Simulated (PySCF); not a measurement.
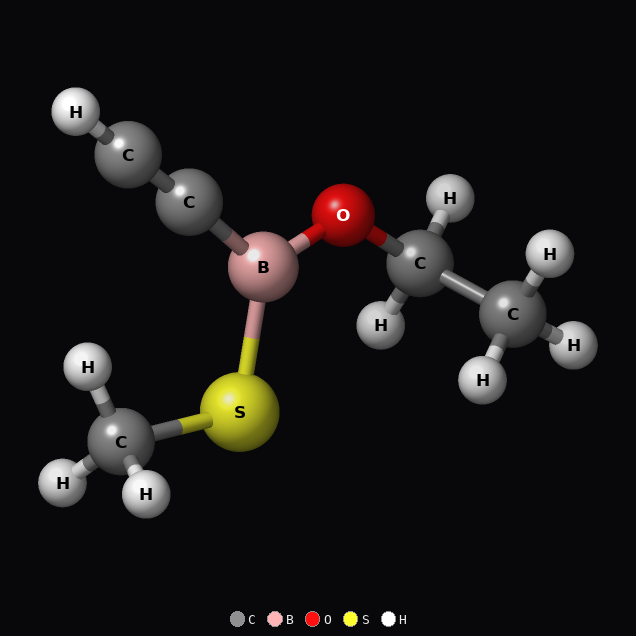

The computed structure is the end point of a GFN2-xTB optimisation. No frequency run is at hand to confirm it as a minimum. Properties computed with PBE0/def2-SVPD, gas phase (PySCF 2.14.0). Excitations: vertical, linear response.

> Give the HOMO energy (Kohn–Sham orbital) at this level.

−7.10 eV.

> What is the mean static polarisability?

98.3 bohr³.

> Estimate the dipole moment.

0.67 D.

> What is the lowest vertical singlet excitation?

5.35 eV.

The geometry is semi-empirical. Around B such bond lengths and angles can be off by a tenth of an ångström or more and by several degrees, and values that hang on the shape move with them.

Timing: the TDDFT PBE0/def2-SVPD run behind this (17 atoms in its input) took 36 s of wall time on one thread of Arm Neoverse V2, with a peak memory of 0.98 GiB. The host was shared with other jobs, which can slow a run.
